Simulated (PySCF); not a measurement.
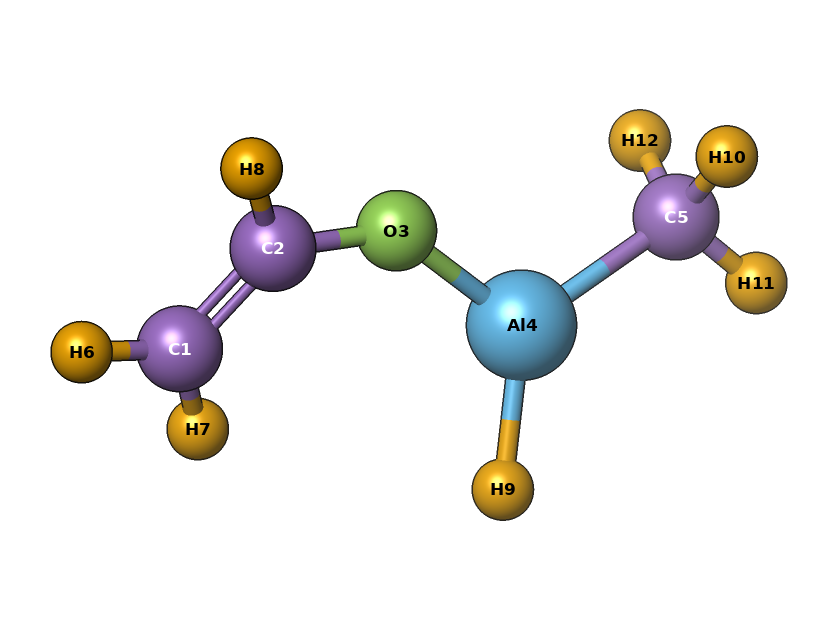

The geometry was computed by an optimisation with PBE0-D3(BJ)/def2-SVP. No frequency run is at hand to confirm it as a minimum. Method: delta-SCF UKS B3LYP, pcX-2 on the ionised atom, pcseg-1 elsewhere, spin-free X2C (PySCF 2.14.0).

Give the core-electron binding energies (to vacuum; p and d levels without spin–orbit splitting) of C1 1s, C2 1s, O3 1s, Al4 1s, Al4 2p, C5 1s.

```csv
atom,level,binding energy (eV)
C1,1s,289.8
C2,1s,292.1
O3,1s,537.6
Al4,1s,1566.0
Al4,2p,80.8
C5,1s,290.1
```

Run time: the PySCF run behind this (12 atoms in its input) took 18 s on one thread of AMD EPYC 9R45, with a peak memory of 0.55 GiB. The host was shared with other jobs, which can slow a run.
